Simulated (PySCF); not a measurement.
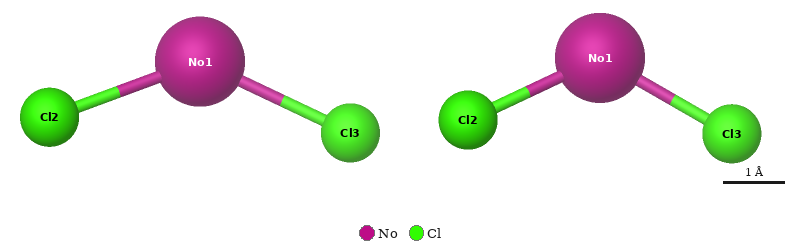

Two geometries of NoCl₂, drawn at one scale. One is the start of a relaxation, the other its converged end. The picture is a ball-and-stick view, seen at a tilt.

Computed with PySCF 2.14.0, RKS PBE0, No Stuttgart RSC 1997 with ECP60, Cl def2-SVP; non-relativistic Hamiltonian with scalar-relativistic core potentials; density fitting. (symmetry kept (C2v))

Which geometry has the lower energy?

Answer. The right one is the relaxed one. The largest moves after the best rigid fit, 0.31 Å, are those of Cl2 and Cl3. Largest moves by element: Cl 0.31 Å, No 0.07 Å. Some distances before and after: No1–Cl2 2.732 → 2.501 Å. Bond angles that change, for instance: Cl2–No1–Cl3 131.8° → 121.9°. Over 6 geometry steps the energy falls by 0.425 eV. The largest force component goes from 1.5 to 0.00063 eV/Å.

Run time: the PySCF run behind this (3 atoms in its input) needed 43 s of wall time on 2 threads of AMD EPYC 7R43 (Zen 3). The host was shared, so the time is rough.
